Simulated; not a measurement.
# Mg2Al5: what a guessed cell relaxes into

The task: take a trial cell of Mg2Al5 to zero force and stress.

Program: an electronic-structure code. Level of theory: DFT PBE, scalar-relativistic, plane waves, PAW. These are calculated values, not measurements.

### 1 The system as given

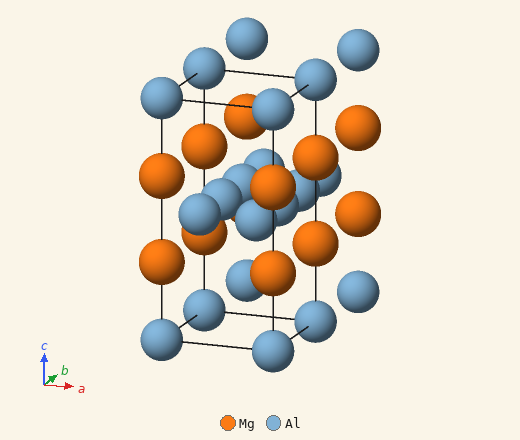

The starting structure, seen slightly off an axis (magnesium orange, aluminium light blue). 1×2×1 cells are drawn. Atoms on the faces are drawn again on the opposite ones.

Coordinates:

```cif
data_structure
_symmetry_space_group_name_H-M 'P4/mmm'
_symmetry_Int_Tables_number 123
_cell_length_a 3.9998
_cell_length_b 3.9998
_cell_length_c 8.4230
_cell_angle_alpha 90.000
_cell_angle_beta 90.000
_cell_angle_gamma 90.000
_cell_volume 134.76
loop_
_atom_site_label
_atom_site_type_symbol
_atom_site_symmetry_multiplicity
_atom_site_Wyckoff_symbol
_atom_site_fract_x
_atom_site_fract_y
_atom_site_fract_z
_atom_site_occupancy
Mg1 Mg 2 g 0.00000 0.00000 0.67782 1
Al1 Al 4 k 0.75392 0.75392 0.50000 1
Al2 Al 1 a 0.00000 0.00000 0.00000 1
```

The cell is invented: random cell by space group and Wyckoff sites (P4/mmm, No. 123). The dimensions are guesses.

### 2 A first look at the guess

The input, input.yaml:

```yaml
crystal:
  lattice:
    - [3.99984947, 0.0, 0.0]
    - [0.0, 3.99984947, 0.0]
    - [0.0, 0.0, 8.42295288]
  atoms:
    - { symbol: Mg, position: [0.0, 0.0, 0.67782139] }
    - { symbol: Mg, position: [0.0, 0.0, 0.32217861] }
    - { symbol: Al, position: [0.75392409, 0.75392409, 0.5] }
    - { symbol: Al, position: [0.24607591, 0.24607591, 0.5] }
    - { symbol: Al, position: [0.24607591, 0.75392409, 0.5] }
    - { symbol: Al, position: [0.75392409, 0.24607591, 0.5] }
    - { symbol: Al, position: [0.0, 0.0, 0.0] }
basis:
  ecutwfc: 420
kpoints:
  mp_grid: { grid: [4, 4, 2] }
hamiltonian:
  xc: pbe
scf:
  occupations: { method: gaussian, width: 0.1 }
  lower_state_search: "off"
output:
  forces: true
  stress: true
  eigenvalues: true
```

Launch:

```sh
dft run input.yaml --threads 1 --pin off --max-ram 2560MiB --backend cpu --events-out ev --progress --plain --runs-dir out
```

What it wrote, shortened:

```text
Warning: RAYON_NUM_THREADS=1 ignored (pool sized by the plan → 1); use --threads N
[...]
Pseudopotentials: kind: paw
Pseudopotential: Mg, paw, valence charge 10, recommended cutoff 420 eV (normal), Mg.paw
Pseudopotential: Al, paw, valence charge 3, recommended cutoff 420 eV (normal), Al.paw
Functional definition: PBE
[...]
Crystal: 7 atoms, lattice volume = 134.757 Å³
Basis set: ecut = 420 eV, 2645 PW (Γ), exchange–correlation on 54×54×120 points (8 copies of the dense FFT grid, shifted against one another)
Bands: 25, of which v1, the nominal top of the filled ones, is band 18 counted from 1 (17 counted from 0)
Symmetry: 16 space group operations
Space group: P4/mmm (ITA 123), of the structure as read, at distance tolerance 5.1e-5 Å
[...]
E sigma→0 (E₀):  -6502.719577 eV
Entropy (-TS):   -0.020717 eV (-2.960 meV/atom)
Fermi energy:    5.917913 eV
[...]
--- Forces (eV/Å), atoms counted from 1 ---
  atom   1  Mg     0.00000000     0.00000000    18.20163447
  atom   2  Mg     0.00000000     0.00000000   -18.20163447
  atom   3  Al    -7.02350564    -7.02350564     0.00000000
  atom   4  Al     7.02350564     7.02350564     0.00000000
  atom   5  Al     7.02350564    -7.02350564     0.00000000
  atom   6  Al    -7.02350564     7.02350564     0.00000000
  atom   7  Al     0.00000000     0.00000000     0.00000000
[...]
--- Stress (GPa, compression-positive) ---
       92.877308       0.000000       0.000000
        0.000000      92.877308       0.000000
        0.000000       0.000000      66.828400
  P = ⅓ Tr σ = 84.1943 GPa (841.943 kbar)
--- Band table (eV; the first three rows and the last of 12) ---
[... band rows left out ...]
[...]
```

It took 2.6 s on 1 thread of Intel Xeon at 2.60GHz (Ice Lake), shared host; peak memory 0.41 GiB.

From the probe: pressure 84.2 GPa, largest force 18.20 eV/Å, gap on this mesh none (metal). A guess like this is first relaxed loosely on the coarse mesh.

[end of part 1 of 3]
